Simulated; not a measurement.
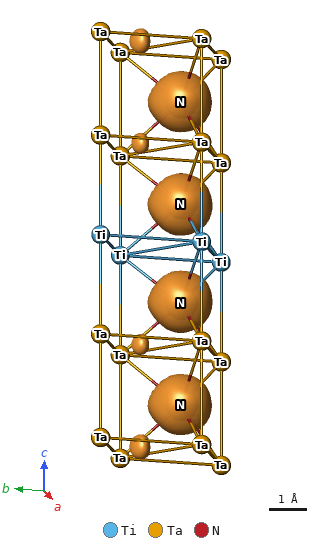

Ta3TiN4. Isosurface of the ELF at 0.7 (orange), seen at an oblique angle. Core shells and regions of very low density are left out. Sticks mark near contacts.

Space group P-6m2; a structure generated by program, which may or may not match a known phase; computed pressure about −9 GPa in this cell; computed without spin polarisation.

The calculation used DFT PBEsol, scalar-relativistic, plane waves, PAW.

### Identify the bonds, lone pairs and shells in this picture.

The surface consists of four regions wrapped around N (the valence shell of each) and three pockets between the atoms, centred on no nucleus (multi-centre or interstitial), counted in one cell of 8 atoms. Any copies at cell faces, edges or corners count once.

Values along some short contacts:
Ti–N (2.20 Å): the ELF peaks at about 0.85 in the valence shell of N, 0.7 Å from its nucleus, and is about 0.20 at the midpoint: no localised pair shows between them. Ta–N (2.20 Å): the ELF peaks at about 0.80 in the valence shell of N, 0.7 Å from its nucleus, and is about 0.20 at the midpoint; no shared electron pair shows on this line.

### How much charge does the calculation move between the atoms?

Electrons move from Ti and Ta towards N. Bader charges: Ti +1.51, Ta +1.61 and N −1.59 e.

Time and hardware: the PBEsol single point behind this (8 atoms in its input) took 34 s (wall time) on 4 threads of Arm Neoverse V2, with a peak memory of 0.72 GiB. Launch command: `dft run input.yaml --threads 4 --pin off --max-ram 8192MiB --backend cpu --events-out ev --progress --plain --runs-dir out`. The host was shared, so the time is rough. The program was a development build.
